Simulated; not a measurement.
SiH4O4: molecular dynamics (part 1 of 5)

SiH4O4, computed with UKS BLYP/STO-3G.

It belongs to a series of runs on one base structure; here: dynamics from the start.

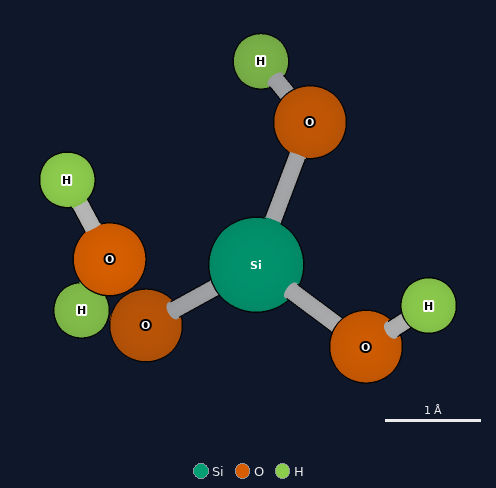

The input geometry (ball-and-stick view, seen at a tilt). Bond lengths as drawn: H–O 0.95 to 0.96 Å and O–Si 1.56 to 1.62 Å.

### Input file
```yaml
crystal:
  periodic: [false, false, false]
  atoms:
    - { symbol: Si, position_ang: [-0.398, -0.3405, -0.1652] }
    - { symbol: O, position_ang: [1.4442, 0.1206, 0.652] }
    - { symbol: O, position_ang: [-0.4413, -1.1613, 1.1601] }
    - { symbol: H, position_ang: [0.7411, -0.6999, 1.3345] }
    - { symbol: O, position_ang: [-1.2099, 1.0336, -0.428] }
    - { symbol: O, position_ang: [-0.0835, -0.9985, -1.5871] }
    - { symbol: H, position_ang: [1.5296, 0.9661, 1.0886] }
    - { symbol: H, position_ang: [-1.5665, 1.5254, 0.3077] }
    - { symbol: H, position_ang: [-0.0156, -0.4454, -2.3626] }
magnetization:
  spin_polarized: true
basis:
  gaussian: { orbitals: STO-3G }
hamiltonian:
  xc: blyp
md:
  timestep: 0.5
  n_steps: 150
  ensemble: nve
  temperature: 100.0
  initial_velocities: maxwell_boltzmann
  seed: 48438
```

Run as:
```bash
dft run input.yaml --threads 1 --pin off --max-ram 2048MiB --backend cpu --events-out ev --progress --plain --runs-dir out
```

### Output
```
Engine: dft, x86_64-unknown-linux-gnu
Functional definition: BLYP
  parameter beta = 0.0042
  parameter a = 0.04918
  parameter b = 0.132
  parameter c = 0.2533
  parameter d = 0.349
  exchange = b88_x(beta = beta)
  correlation = lyp_c(a = a, b = b, c = c, d = d)
485 factors; integrals over basis functions are off by at most 9.6e-6 eV
mean field evaluation 1: about -15914.0439 eV, gradient 2.9e1 eV
mean field evaluation 2: about -15893.6448 eV, gradient 7.2e1 eV
mean field evaluation 4: about -15919.6973 eV, gradient 6.6e0 eV
mean field evaluation 8: about -15919.8924 eV, gradient 3.1e-1 eV
mean field evaluation 16: about -15919.8930 eV, gradient 1.8e-5 eV
mean field -15919.89302194 eV, -585.0452776653 hartree, gradient 1.8e-5 eV, S^2 0.000000; 0 other end points of the search recorded, 0 dependent functions left out
the calculation of the forces begins
reference -15919.89325991 eV, -585.0452864104 hartree; 25, 25 occupied and 8, 8 virtual orbitals, 485 factors
md step     0: t =     0.00 fs  T =   100.0 K  F+E_penalty+E_count = -15919.89302194 eV  E_kin = 0.090482 eV  conserved = -15919.80253994 eV  (26 SCF iters)
these checks for a lower state are left out or cut short: starts, cluster_reference, orbital_swaps, neighbouring_geometries, increment
485 factors; integrals over basis functions are off by at most 9.6e-6 eV
mean field -15919.94438765 eV, -585.0471653201 hartree, gradient 9.7e-6 eV, S^2 0.000000; 0 other end points of the search recorded, 0 dependent functions left out
the calculation of the forces begins
reference -15919.94462528 eV, -585.0471740530 hartree; 25, 25 occupied and 8, 8 virtual orbitals, 485 factors
md step     1: t =     0.50 fs  T =   155.0 K  F+E_penalty+E_count = -15919.94438765 eV  E_kin = 0.140255 eV  conserved = -15919.80413229 eV  (24 SCF iters)
[... from here on the SCF iterations and repeated set-up lines of each step are left out, up to the last step ...]
md step     2: t =     1.00 fs  T =   333.8 K  F+E_penalty+E_count = -15920.11186161 eV  E_kin = 0.302033 eV  conserved = -15919.80982887 eV  (28 SCF iters)
md step     3: t =     1.50 fs  T =   545.4 K  F+E_penalty+E_count = -15920.30855659 eV  E_kin = 0.493494 eV  conserved = -15919.81506302 eV  (28 SCF iters)
md step     4: t =     2.00 fs  T =   700.3 K  F+E_penalty+E_count = -15920.45054050 eV  E_kin = 0.633651 eV  conserved = -15919.81688932 eV  (30 SCF iters)
md step     5: t =     2.50 fs  T =   759.7 K  F+E_penalty+E_count = -15920.50288399 eV  E_kin = 0.687396 eV  conserved = -15919.81548790 eV  (29 SCF iters)
md step     6: t =     3.00 fs  T =   738.5 K  F+E_penalty+E_count = -15920.48076172 eV  E_kin = 0.668223 eV  conserved = -15919.81253840 eV  (30 SCF iters)
md step     7: t =     3.50 fs  T =   681.3 K  F+E_penalty+E_count = -15920.42599638 eV  E_kin = 0.616449 eV  conserved = -15919.80954761 eV  (30 SCF iters)
md step     8: t =     4.00 fs  T =   637.1 K  F+E_penalty+E_count = -15920.38377038 eV  E_kin = 0.576454 eV  conserved = -15919.80731637 eV  (30 SCF iters)
md step     9: t =     4.50 fs  T =   644.2 K  F+E_penalty+E_count = -15920.38899183 eV  E_kin = 0.582877 eV  conserved = -15919.80611514 eV  (31 SCF iters)
md step    10: t =     5.00 fs  T =   723.8 K  F+E_penalty+E_count = -15920.46090125 eV  E_kin = 0.654931 eV  conserved = -15919.80597013 eV  (30 SCF iters)
md step    11: t =     5.50 fs  T =   878.7 K  F+E_penalty+E_count = -15920.60192107 eV  E_kin = 0.795075 eV  conserved = -15919.80684641 eV  (30 SCF iters)
md step    12: t =     6.00 fs  T =  1093.4 K  F+E_penalty+E_count = -15920.79803597 eV  E_kin = 0.989355 eV  conserved = -15919.80868108 eV  (29 SCF iters)
md step    13: t =     6.50 fs  T =  1336.0 K  F+E_penalty+E_count = -15921.02013379 eV  E_kin = 1.208845 eV  conserved = -15919.81128914 eV  (29 SCF iters)
md step    14: t =     7.00 fs  T =  1562.2 K  F+E_penalty+E_count = -15921.22764702 eV  E_kin = 1.413469 eV  conserved = -15919.81417823 eV  (29 SCF iters)
md step    15: t =     7.50 fs  T =  1724.9 K  F+E_penalty+E_count = -15921.37710608 eV  E_kin = 1.560723 eV  conserved = -15919.81638333 eV  (29 SCF iters)
md step    16: t =     8.00 fs  T =  1791.5 K  F+E_penalty+E_count = -15921.43756635 eV  E_kin = 1.620969 eV  conserved = -15919.81659685 eV  (29 SCF iters)
md step    17: t =     8.50 fs  T =  1763.9 K  F+E_penalty+E_count = -15921.41000402 eV  E_kin = 1.596040 eV  conserved = -15919.81396383 eV  (27 SCF iters)
md step    18: t =     9.00 fs  T =  1689.8 K  F+E_penalty+E_count = -15921.33829262 eV  E_kin = 1.528931 eV  conserved = -15919.80936200 eV  (26 SCF iters)
md step    19: t =     9.50 fs  T =  1644.6 K  F+E_penalty+E_count = -15921.29384598 eV  E_kin = 1.488083 eV  conserved = -15919.80576296 eV  (28 SCF iters)
md step    20: t =    10.00 fs  T =  1685.6 K  F+E_penalty+E_count = -15921.33119819 eV  E_kin = 1.525149 eV  conserved = -15919.80604927 eV  (27 SCF iters)
md step    21: t =    10.50 fs  T =  1809.0 K  F+E_penalty+E_count = -15921.44674984 eV  E_kin = 1.636816 eV  conserved = -15919.80993338 eV  (27 SCF iters)
md step    22: t =    11.00 fs  T =  1954.5 K  F+E_penalty+E_count = -15921.58268345 eV  E_kin = 1.768463 eV  conserved = -15919.81422093 eV  (27 SCF iters)
md step    23: t =    11.50 fs  T =  2051.5 K  F+E_penalty+E_count = -15921.67241019 eV  E_kin = 1.856221 eV  conserved = -15919.81618956 eV  (28 SCF iters)
md step    24: t =    12.00 fs  T =  2062.3 K  F+E_penalty+E_count = -15921.68153875 eV  E_kin = 1.866038 eV  conserved = -15919.81550032 eV  (28 SCF iters)
md step    25: t =    12.50 fs  T =  1992.0 K  F+E_penalty+E_count = -15921.61571026 eV  E_kin = 1.802380 eV  conserved = -15919.81333049 eV  (28 SCF iters)
md step    26: t =    13.00 fs  T =  1872.2 K  F+E_penalty+E_count = -15921.50495782 eV  E_kin = 1.694039 eV  conserved = -15919.81091906 eV  (28 SCF iters)
md step    27: t =    13.50 fs  T =  1742.0 K  F+E_penalty+E_count = -15921.38516917 eV  E_kin = 1.576212 eV  conserved = -15919.80895671 eV  (29 SCF iters)
md step    28: t =    14.00 fs  T =  1634.6 K  F+E_penalty+E_count = -15921.28669675 eV  E_kin = 1.479020 eV  conserved = -15919.80767663 eV  (29 SCF iters)
md step    29: t =    14.50 fs  T =  1572.3 K  F+E_penalty+E_count = -15921.22977591 eV  E_kin = 1.422651 eV  conserved = -15919.80712488 eV  (30 SCF iters)
md step    30: t =    15.00 fs  T =  1564.8 K  F+E_penalty+E_count = -15921.22317977 eV  E_kin = 1.415855 eV  conserved = -15919.80732501 eV  (30 SCF iters)
md step    31: t =    15.50 fs  T =  1608.4 K  F+E_penalty+E_count = -15921.26364336 eV  E_kin = 1.455330 eV  conserved = -15919.80831307 eV  (30 SCF iters)
md step    32: t =    16.00 fs  T =  1685.9 K  F+E_penalty+E_count = -15921.33551041 eV  E_kin = 1.525444 eV  conserved = -15919.81006690 eV  (30 SCF iters)
md step    33: t =    16.50 fs  T =  1767.5 K  F+E_penalty+E_count = -15921.41163737 eV  E_kin = 1.599275 eV  conserved = -15919.81236210 eV  (29 SCF iters)
md step    34: t =    17.00 fs  T =  1815.9 K  F+E_penalty+E_count = -15921.45768058 eV  E_kin = 1.643084 eV  conserved = -15919.81459612 eV  (29 SCF iters)
md step    35: t =    17.50 fs  T =  1797.5 K  F+E_penalty+E_count = -15921.44213249 eV  E_kin = 1.626403 eV  conserved = -15919.81572947 eV  (29 SCF iters)
md step    36: t =    18.00 fs  T =  1699.4 K  F+E_penalty+E_count = -15921.35229871 eV  E_kin = 1.537652 eV  conserved = -15919.81464701 eV  (29 SCF iters)
md step    37: t =    18.50 fs  T =  1546.0 K  F+E_penalty+E_count = -15921.20998286 eV  E_kin = 1.398844 eV  conserved = -15919.81113925 eV  (27 SCF iters)
md step    38: t =    19.00 fs  T =  1398.3 K  F+E_penalty+E_count = -15921.07219184 eV  E_kin = 1.265235 eV  conserved = -15919.80695696 eV  (29 SCF iters)
md step    39: t =    19.50 fs  T =  1323.8 K  F+E_penalty+E_count = -15921.00312201 eV  E_kin = 1.197837 eV  conserved = -15919.80528528 eV  (29 SCF iters)
md step    40: t =    20.00 fs  T =  1348.1 K  F+E_penalty+E_count = -15921.02761295 eV  E_kin = 1.219767 eV  conserved = -15919.80784558 eV  (28 SCF iters)
md step    41: t =    20.50 fs  T =  1430.9 K  F+E_penalty+E_count = -15921.10740042 eV  E_kin = 1.294710 eV  conserved = -15919.81269072 eV  (28 SCF iters)
md step    42: t =    21.00 fs  T =  1495.2 K  F+E_penalty+E_count = -15921.16910468 eV  E_kin = 1.352884 eV  conserved = -15919.81622099 eV  (27 SCF iters)
md step    43: t =    21.50 fs  T =  1480.6 K  F+E_penalty+E_count = -15921.15637426 eV  E_kin = 1.339699 eV  conserved = -15919.81667518 eV  (29 SCF iters)
md step    44: t =    22.00 fs  T =  1373.8 K  F+E_penalty+E_count = -15921.05776076 eV  E_kin = 1.243018 eV  conserved = -15919.81474292 eV  (28 SCF iters)
md step    45: t =    22.50 fs  T =  1201.5 K  F+E_penalty+E_count = -15920.89908193 eV  E_kin = 1.087124 eV  conserved = -15919.81195791 eV  (29 SCF iters)
md step    46: t =    23.00 fs  T =  1007.9 K  F+E_penalty+E_count = -15920.72142531 eV  E_kin = 0.912010 eV  conserved = -15919.80941502 eV  (30 SCF iters)
md step    47: t =    23.50 fs  T =   836.0 K  F+E_penalty+E_count = -15920.56395645 eV  E_kin = 0.756397 eV  conserved = -15919.80755986 eV  (30 SCF iters)
md step    48: t =    24.00 fs  T =   717.8 K  F+E_penalty+E_count = -15920.45594645 eV  E_kin = 0.649450 eV  conserved = -15919.80649631 eV  (30 SCF iters)
md step    49: t =    24.50 fs  T =   671.9 K  F+E_penalty+E_count = -15920.41426070 eV  E_kin = 0.607991 eV  conserved = -15919.80626987 eV  (30 SCF iters)
md step    50: t =    25.00 fs  T =   702.1 K  F+E_penalty+E_count = -15920.44223920 eV  E_kin = 0.635270 eV  conserved = -15919.80696949 eV  (30 SCF iters)
md step    51: t =    25.50 fs  T =   795.4 K  F+E_penalty+E_count = -15920.52837265 eV  E_kin = 0.719687 eV  conserved = -15919.80868523 eV  (30 SCF iters)
md step    52: t =    26.00 fs  T =   921.8 K  F+E_penalty+E_count = -15920.64544346 eV  E_kin = 0.834098 eV  conserved = -15919.81134543 eV  (30 SCF iters)
md step    53: t =    26.50 fs  T =  1036.9 K  F+E_penalty+E_count = -15920.75262572 eV  E_kin = 0.938179 eV  conserved = -15919.81444666 eV  (30 SCF iters)
md step    54: t =    27.00 fs  T =  1091.7 K  F+E_penalty+E_count = -15920.80453223 eV  E_kin = 0.987764 eV  conserved = -15919.81676833 eV  (30 SCF iters)
md step    55: t =    27.50 fs  T =  1054.6 K  F+E_penalty+E_count = -15920.77073765 eV  E_kin = 0.954233 eV  conserved = -15919.81650497 eV  (30 SCF iters)
md step    56: t =    28.00 fs  T =   939.1 K  F+E_penalty+E_count = -15920.66220731 eV  E_kin = 0.849684 eV  conserved = -15919.81252283 eV  (28 SCF iters)
md step    57: t =    28.50 fs  T =   815.9 K  F+E_penalty+E_count = -15920.54479657 eV  E_kin = 0.738258 eV  conserved = -15919.80653863 eV  (30 SCF iters)
md step    58: t =    29.00 fs  T =   781.3 K  F+E_penalty+E_count = -15920.51018013 eV  E_kin = 0.706925 eV  conserved = -15919.80325518 eV  (30 SCF iters)
md step    59: t =    29.50 fs  T =   885.7 K  F+E_penalty+E_count = -15920.60720899 eV  E_kin = 0.801417 eV  conserved = -15919.80579211 eV  (30 SCF iters)
md step    60: t =    30.00 fs  T =  1090.3 K  F+E_penalty+E_count = -15920.79826229 eV  E_kin = 0.986529 eV  conserved = -15919.81173319 eV  (29 SCF iters)
md step    61: t =    30.50 fs  T =  1300.4 K  F+E_penalty+E_count = -15920.99282447 eV  E_kin = 1.176586 eV  conserved = -15919.81623839 eV  (29 SCF iters)
md step    62: t =    31.00 fs  T =  1437.2 K  F+E_penalty+E_count = -15921.11743318 eV  E_kin = 1.300367 eV  conserved = -15919.81706588 eV  (29 SCF iters)
md step    63: t =    31.50 fs  T =  1477.6 K  F+E_penalty+E_count = -15921.15207143 eV  E_kin = 1.336959 eV  conserved = -15919.81511290 eV  (29 SCF iters)
md step    64: t =    32.00 fs  T =  1446.0 K  F+E_penalty+E_count = -15921.12062063 eV  E_kin = 1.308384 eV  conserved = -15919.81223621 eV  (29 SCF iters)
md step    65: t =    32.50 fs  T =  1386.5 K  F+E_penalty+E_count = -15921.06423246 eV  E_kin = 1.254520 eV  conserved = -15919.80971246 eV  (30 SCF iters)
md step    66: t =    33.00 fs  T =  1340.8 K  F+E_penalty+E_count = -15921.02115239 eV  E_kin = 1.213148 eV  conserved = -15919.80800390 eV  (30 SCF iters)
md step    67: t =    33.50 fs  T =  1338.4 K  F+E_penalty+E_count = -15921.01818143 eV  E_kin = 1.211045 eV  conserved = -15919.80713666 eV  (30 SCF iters)
md step    68: t =    34.00 fs  T =  1394.8 K  F+E_penalty+E_count = -15921.06913791 eV  E_kin = 1.262078 eV  conserved = -15919.80705949 eV  (30 SCF iters)
md step    69: t =    34.50 fs  T =  1511.1 K  F+E_penalty+E_count = -15921.17508009 eV  E_kin = 1.367285 eV  conserved = -15919.80779500 eV  (28 SCF iters)
md step    70: t =    35.00 fs  T =  1673.9 K  F+E_penalty+E_count = -15921.32397329 eV  E_kin = 1.514579 eV  conserved = -15919.80939384 eV  (29 SCF iters)
md step    71: t =    35.50 fs  T =  1855.2 K  F+E_penalty+E_count = -15921.49037611 eV  E_kin = 1.678611 eV  conserved = -15919.81176487 eV  (29 SCF iters)
md step    72: t =    36.00 fs  T =  2015.0 K  F+E_penalty+E_count = -15921.63764512 eV  E_kin = 1.823212 eV  conserved = -15919.81443340 eV  (29 SCF iters)
md step    73: t =    36.50 fs  T =  2110.7 K  F+E_penalty+E_count = -15921.72614155 eV  E_kin = 1.909795 eV  conserved = -15919.81634684 eV  (29 SCF iters)
md step    74: t =    37.00 fs  T =  2114.9 K  F+E_penalty+E_count = -15921.72966846 eV  E_kin = 1.913564 eV  conserved = -15919.81610424 eV  (28 SCF iters)
md step    75: t =    37.50 fs  T =  2036.5 K  F+E_penalty+E_count = -15921.65571279 eV  E_kin = 1.842701 eV  conserved = -15919.81301150 eV  (29 SCF iters)
md step    76: t =    38.00 fs  T =  1928.6 K  F+E_penalty+E_count = -15921.55354399 eV  E_kin = 1.745045 eV  conserved = -15919.80849887 eV  (27 SCF iters)
md step    77: t =    38.50 fs  T =  1862.8 K  F+E_penalty+E_count = -15921.49134000 eV  E_kin = 1.685480 eV  conserved = -15919.80586001 eV  (28 SCF iters)
md step    78: t =    39.00 fs  T =  1880.2 K  F+E_penalty+E_count = -15921.50853734 eV  E_kin = 1.701265 eV  conserved = -15919.80727189 eV  (27 SCF iters)
md step    79: t =    39.50 fs  T =  1960.2 K  F+E_penalty+E_count = -15921.58508080 eV  E_kin = 1.773659 eV  conserved = -15919.81142157 eV  (27 SCF iters)
md step    80: t =    40.00 fs  T =  2038.4 K  F+E_penalty+E_count = -15921.65949924 eV  E_kin = 1.844428 eV  conserved = -15919.81507094 eV  (28 SCF iters)
md step    81: t =    40.50 fs  T =  2054.6 K  F+E_penalty+E_count = -15921.67522797 eV  E_kin = 1.859051 eV  conserved = -15919.81617704 eV  (28 SCF iters)
md step    82: t =    41.00 fs  T =  1986.1 K  F+E_penalty+E_count = -15921.61193457 eV  E_kin = 1.797040 eV  conserved = -15919.81489466 eV  (28 SCF iters)
md step    83: t =    41.50 fs  T =  1849.0 K  F+E_penalty+E_count = -15921.48553024 eV  E_kin = 1.673015 eV  conserved = -15919.81251525 eV  (28 SCF iters)
md step    84: t =    42.00 fs  T =  1680.0 K  F+E_penalty+E_count = -15921.33025953 eV  E_kin = 1.520060 eV  conserved = -15919.81019909 eV  (29 SCF iters)
md step    85: t =    42.50 fs  T =  1517.1 K  F+E_penalty+E_count = -15921.18119221 eV  E_kin = 1.372709 eV  conserved = -15919.80848341 eV  (30 SCF iters)
md step    86: t =    43.00 fs  T =  1390.1 K  F+E_penalty+E_count = -15921.06521099 eV  E_kin = 1.257770 eV  conserved = -15919.80744097 eV  (29 SCF iters)
md step    87: t =    43.50 fs  T =  1317.4 K  F+E_penalty+E_count = -15920.99898305 eV  E_kin = 1.191972 eV  conserved = -15919.80701062 eV  (30 SCF iters)
md step    88: t =    44.00 fs  T =  1306.5 K  F+E_penalty+E_count = -15920.98934309 eV  E_kin = 1.182146 eV  conserved = -15919.80719710 eV  (29 SCF iters)
md step    89: t =    44.50 fs  T =  1353.9 K  F+E_penalty+E_count = -15921.03310194 eV  E_kin = 1.225015 eV  conserved = -15919.80808652 eV  (27 SCF iters)
md step    90: t =    45.00 fs  T =  1443.6 K  F+E_penalty+E_count = -15921.11594370 eV  E_kin = 1.306196 eV  conserved = -15919.80974779 eV  (29 SCF iters)
md step    91: t =    45.50 fs  T =  1547.1 K  F+E_penalty+E_count = -15921.21192790 eV  E_kin = 1.399874 eV  conserved = -15919.81205351 eV  (29 SCF iters)
md step    92: t =    46.00 fs  T =  1626.6 K  F+E_penalty+E_count = -15921.28627449 eV  E_kin = 1.471812 eV  conserved = -15919.81446262 eV  (28 SCF iters)
md step    93: t =    46.50 fs  T =  1645.2 K  F+E_penalty+E_count = -15921.30452661 eV  E_kin = 1.488637 eV  conserved = -15919.81588983 eV  (27 SCF iters)
md step    94: t =    47.00 fs  T =  1585.2 K  F+E_penalty+E_count = -15921.24935091 eV  E_kin = 1.434333 eV  conserved = -15919.81501790 eV  (27 SCF iters)
md step    95: t =    47.50 fs  T =  1467.5 K  F+E_penalty+E_count = -15921.13925488 eV  E_kin = 1.327853 eV  conserved = -15919.81140208 eV  (28 SCF iters)
md step    96: t =    48.00 fs  T =  1354.7 K  F+E_penalty+E_count = -15921.03258242 eV  E_kin = 1.225767 eV  conserved = -15919.80681522 eV  (26 SCF iters)
md step    97: t =    48.50 fs  T =  1320.1 K  F+E_penalty+E_count = -15920.99916665 eV  E_kin = 1.194412 eV  conserved = -15919.80475442 eV  (27 SCF iters)
md step    98: t =    49.00 fs  T =  1395.2 K  F+E_penalty+E_count = -15921.06952259 eV  E_kin = 1.262361 eV  conserved = -15919.80716187 eV  (28 SCF iters)
md step    99: t =    49.50 fs  T =  1542.5 K  F+E_penalty+E_count = -15921.20779441 eV  E_kin = 1.395724 eV  conserved = -15919.81207051 eV  (27 SCF iters)
md step   100: t =    50.00 fs  T =  1684.2 K  F+E_penalty+E_count = -15921.33967548 eV  E_kin = 1.523870 eV  conserved = -15919.81580590 eV  (27 SCF iters)
md step   101: t =    50.50 fs  T =  1756.2 K  F+E_penalty+E_count = -15921.40557150 eV  E_kin = 1.589026 eV  conserved = -15919.81654559 eV  (27 SCF iters)
md step   102: t =    51.00 fs  T =  1740.1 K  F+E_penalty+E_count = -15921.38943464 eV  E_kin = 1.574510 eV  conserved = -15919.81492506 eV  (27 SCF iters)
md step   103: t =    51.50 fs  T =  1657.3 K  F+E_penalty+E_count = -15921.31202624 eV  E_kin = 1.499590 eV  conserved = -15919.81243633 eV  (28 SCF iters)
md step   104: t =    52.00 fs  T =  1546.8 K  F+E_penalty+E_count = -15921.20966875 eV  E_kin = 1.399536 eV  conserved = -15919.81013249 eV  (28 SCF iters)
```

Cost: the BLYP/STO-3G dynamics run behind this (9 atoms in its input) took 9.5 min (wall time) on one thread of Intel Xeon at 2.5 GHz (Skylake/Cascade Lake), with a peak memory of 0.12 GiB. The host was shared with other jobs. The program was a development build.
